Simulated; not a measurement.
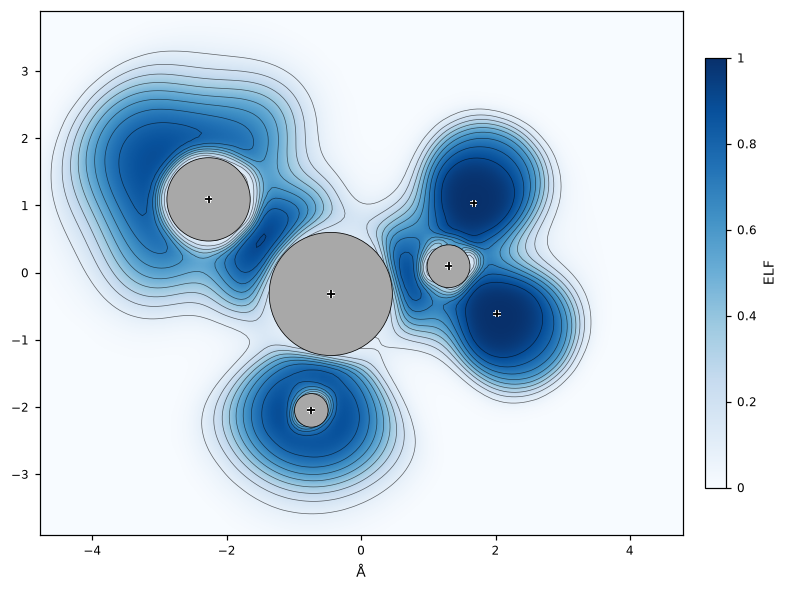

The ELF on a plane through atoms (crosses mark nuclei in the plane; grey discs cover the cores).

Level of theory: isolated molecule in a Gaussian basis; Kohn-Sham density functional theory, functional PBE0.

Candidates:
A. CH$_{3}$BBrClSi
B. C$_{3}$H$_{6}$KNa
C. FGaH$_{4}$NP

Q: Which candidate gave the map?

A: Candidate C: FGaH$_{4}$NP on the plane of atoms N3, Ga2 and P4, which holds F, Ga, N, P and H. Ga–F (1.76 Å): the ELF peaks at about 0.80 in the valence shell of F, 0.5 Å from its nucleus, and is about 0.20 at the midpoint. Ga–N (1.80 Å): the ELF peaks at about 0.85 in the valence shell of N, 0.6 Å from its nucleus, and is about 0.35 at the midpoint.

Cost: 3 timed runs behind this (inputs of 8 to 11 atoms) needed 6 to 13 s of wall time each, on 2 threads of Arm Neoverse V1 or Arm Neoverse V2. The hosts were shared with other jobs. The program was a development build.
